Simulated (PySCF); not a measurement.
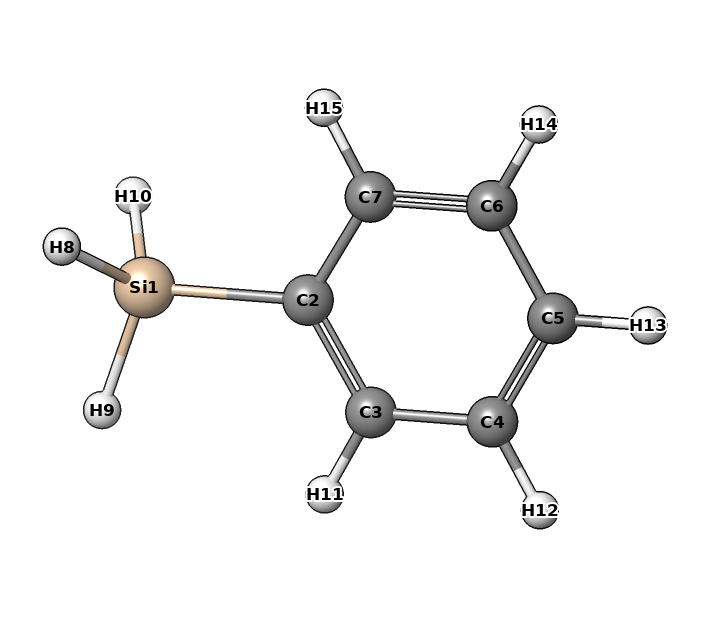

The geometry was computed by an optimisation with PBE0-D3(BJ)/def2-SVP. No frequency run is at hand to confirm it as a minimum. Method: B3LYP/pcJ-1 indirect spin-spin coupling, non-relativistic, gas phase (PySCF 2.14.0). Isotopes: 13C, 1H, 29Si.

Give the spin–spin coupling constants of these pairs, with the number of bonds between them: Si1/H10, Si1/C2, Si1/H9, Si1/H8, Si1/C3, Si1/H15, Si1/C6, Si1/C4, Si1/H11.

```tsv
pair	bonds apart	J (Hz)
Si1, H10	1	−212.3
Si1, C2	1	−72.9
Si1, H9	1	−211.9
Si1, H8	1	−212.4
Si1, C3	2	−6.2
Si1, H15	3	−7.2
Si1, C6	3	−6.3
Si1, C4	3	−6.5
Si1, H11	3	−8.0
```

Timing: the B3LYP/pcJ-1 indirect spin-spin coupling run behind this (15 atoms in its input) took 93 s on one thread (processor not recorded).
